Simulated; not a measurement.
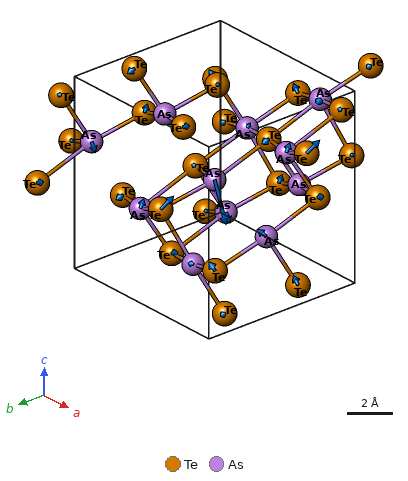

A relaxation of solid Te9As8 (a generated structure, set up in P1) (coarse preliminary run). The starting structure is drawn; blue arrows show the displacements (the part carried along by the change of the cell is left out), at their true length.

The picture is a ball-and-stick view of the cell of the calculation (origin shifted), seen from a free direction.

Case: 3 of 12 Te atoms taken out at random.

Theory: DFT PBE, scalar-relativistic, plane waves, PAW. (plane-wave cutoff 420 eV; k-point mesh 2 × 2 × 2; occupations gaussian; smearing width 0.1 eV; mesh shifted by (0.5, 0.5, 0.5); no spin polarisation; cell and atoms relaxed; force threshold 0.04 eV/Å; at most 50 steps)

Question: Describe the change and its energy.

Answer: The atom that moves furthest relative to the cell is an As atom (2.17 Å roughly along [2 1 −1]). Largest moves by element: As 2.17 Å, Te 0.89 Å. The volume changes by −8.4 %, with a 7.773 → 7.184 Å (−7.6 %), b 8.140 → 7.798 Å (−4.2 %), c 10.146 → 10.453 Å (+3.0 %), α 90.0° → 90.3°, β 95.6° → 95.8°, γ 105.2° → 104.1°. Some distances before and after: As–As 3.929 → 2.493 Å, As–As 3.924 → 2.537 Å, As–Te 4.846 → 3.541 Å, As–As 4.073 → 3.187 Å. New bonds form, among them: As–As (3.92 → 2.54 Å). Among the angles between lasting bonds that change: Te–As–Te 173.8° → 156.7°, As–Te–As 85.6° → 96.6°, Te–As–Te 91.2° → 100.7°. The space group stays P1 (No. 1). After 21 accepted moves (23 points after the start) the energy has fallen by 2.830 eV per cell of the calculation. Largest force component: 0.59 eV/Å at the start, 0.032 eV/Å at the end. Pressure: −1.92 GPa at the start and −0.01 GPa at the end. The line search rejected the trial step at point 19 of the run. The SCF was repeated once at an unchanged geometry on a basis and grid sized afresh for the cell, which shifted the energy by 5.0 meV per cell of the calculation at most.

The PBE cell relaxation behind this (17 atoms in its input) took 2.8 min on 4 threads of Intel Xeon 6975P-C (Granite Rapids), with a peak memory of 2.1 GiB. The command was `dft run input.yaml --threads 4 --pin off --max-ram 9216MiB --backend cpu --events-out ev --progress --plain --runs-dir out`. The host was shared, so the time is rough. The program was a development build.
